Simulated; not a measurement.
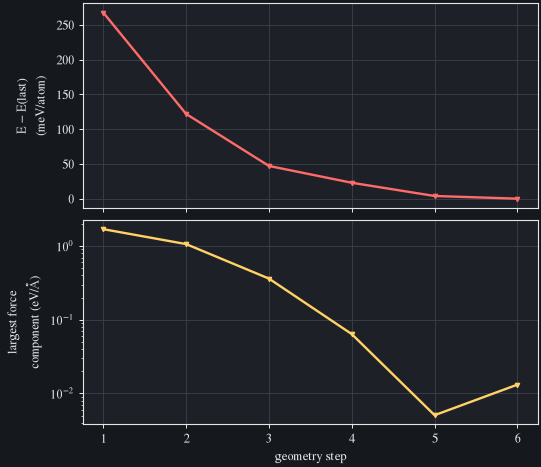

History of a geometry optimisation. The volume is held, while cell shape and atoms may move. A closing SCF on a freshly chosen basis isn't drawn.

RaSe (P4/nmm, 4 atoms in the cell); the program, DFT PBEsol, scalar-relativistic, plane waves, PAW; cutoff 600 eV, 4×4×4 k-mesh, Gaussian smearing of 0.05 eV.

> How did it end, and what did it gain?

The optimisation met its thresholds at geometry 6, counting the start as the first. The energy fell by about 270 meV/atom from the first step to the last. The largest force component goes from about 1.7 eV/Å at the start to 0.013 eV/Å at the end. The cell changes shape at fixed volume (not drawn): a, b and c change by +7 %, +7 % and −13 %.

The PBEsol fixed-volume relaxation behind this (4 atoms in its input) took 1.7 min (wall time) on 4 threads (processor not recorded). The program was a development build.
